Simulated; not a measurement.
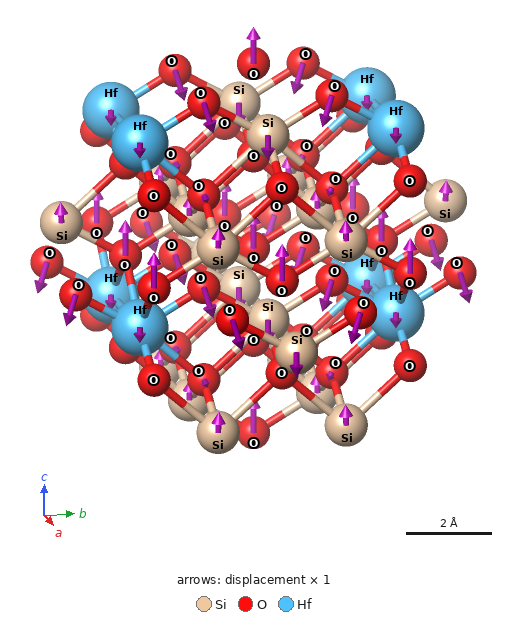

This is a relaxation of crystalline HfSi3O8 (built on the tetragonal host type). The starting structure is drawn; purple arrows show the displacements (the part carried along by the change of the cell is left out), at their true length.

Style: ball-and-stick. Shown: the atoms within 5.0 Å of the atom that moves most (axes of the cell of the calculation), slightly off an axis.

Computed with DFT, PBE, plane waves, PAW. Set-up: plane-wave cutoff 420 eV; k-point mesh 8 × 4 × 6; occupations fermi dirac; smearing width 0.02 eV; no spin polarisation; cell and atoms relaxed; force threshold 0.005 eV/Å.

Atoms of which element are displaced furthest, and by how much?

Oxygen: up to 0.90 Å, against 0.60 Å for silicon.

What happened in the run?

Over 44 accepted moves (54 points after the start) the energy falls by 986 meV per atom. The largest force component goes from 9.1 to 0.0028 eV/Å. The pressure goes from 98.08 to 0.00 GPa. The line search rejected the trial steps at points 8, 12 of the run, counted from 0. At 8 points the geometry stayed and the basis and grid were re-selected for the new cell (energy shift of 70.5 meV per atom at most each time). An O atom moves most relative to the cell: 0.90 Å along +c. By element the largest moves are O 0.90 Å, Si 0.60 Å, Hf 0.38 Å. The drawn cell changes as follows: a 3.092 → 3.538 Å (+14.4 %), b 6.184 → 5.766 Å (−6.8 %), c 4.495 → 6.503 Å (+44.7 %); the volume changes by +54.3 %. Near-neighbour distances that change, for instance: O–Si 2.060 → 3.895 Å, O–Si 2.060 → 3.691 Å, Hf–O 2.060 → 3.675 Å, Si–Si 3.092 → 3.538 Å. Near contacts open: Hf–O (2.06 → 3.67 Å). Bond angles that change, for instance: O–Si–O 120.3° → 94.1°, O–Si–O 120.3° → 146.2°, Si–O–Si 120.3° → 146.2°. The space group stays Pmm2 (No. 25).

Time and hardware: the PBE relaxation behind this (12 atoms in its input) took 2.1 min of wall time on one NVIDIA H100 GPU, with 2 threads of AMD EPYC 7R13 (Zen 3). The machine was shared with other jobs. The program was a development build.
